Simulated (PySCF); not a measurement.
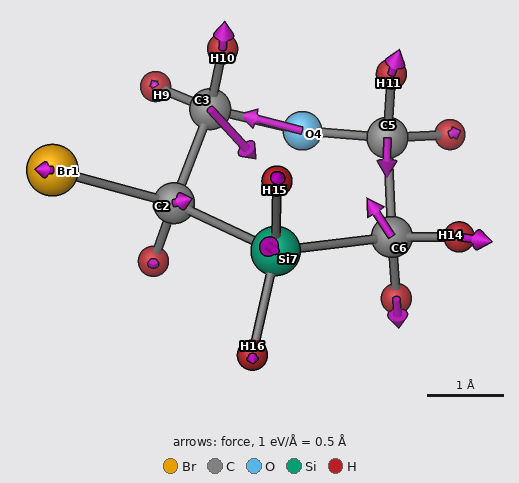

Starting geometry of C4H9BrOSi with the computed forces as purple arrows. A ball-and-stick model, seen from a free direction.

The start comes from GFN2-xTB. Its atoms were then displaced at random by about 0.01 Å.

Computed with PySCF, PBE0-D3(BJ)/def2-SVP geometry optimisation, gas phase. 

Question: Is this structure relaxed? If not, where do the atoms go?

Answer: It isn't relaxed: the largest force vector, on a C atom, is 2.22 eV/Å. The final displacements follow the starting forces only in part (cosine between the two patterns 0.55). The Br atom moves most after the best rigid fit: 0.063 Å. By element the largest moves are Br 0.063 Å, H 0.052 Å, O 0.033 Å, Si 0.031 Å, C 0.024 Å. Among the contacts that change: C–O 1.450 → 1.400 Å, C–H 1.079 → 1.109 Å, C–Si 1.923 → 1.895 Å, H–Si 1.470 → 1.494 Å. Among the angles between lasting bonds that change: H–C–H 110.6° → 107.4°, H–C–H 109.9° → 107.1°, H–Si–H 112.6° → 109.9°. The energy falls by 14.2 kJ/mol in 3 geometry steps.

The PBE0-D3(BJ)/def2-SVP geometry optimisation behind this (16 atoms in its input) needed 1.7 min of wall time on one thread of Arm Neoverse N1, with a peak memory of 0.69 GiB. The host was shared with other jobs, which can slow a run.
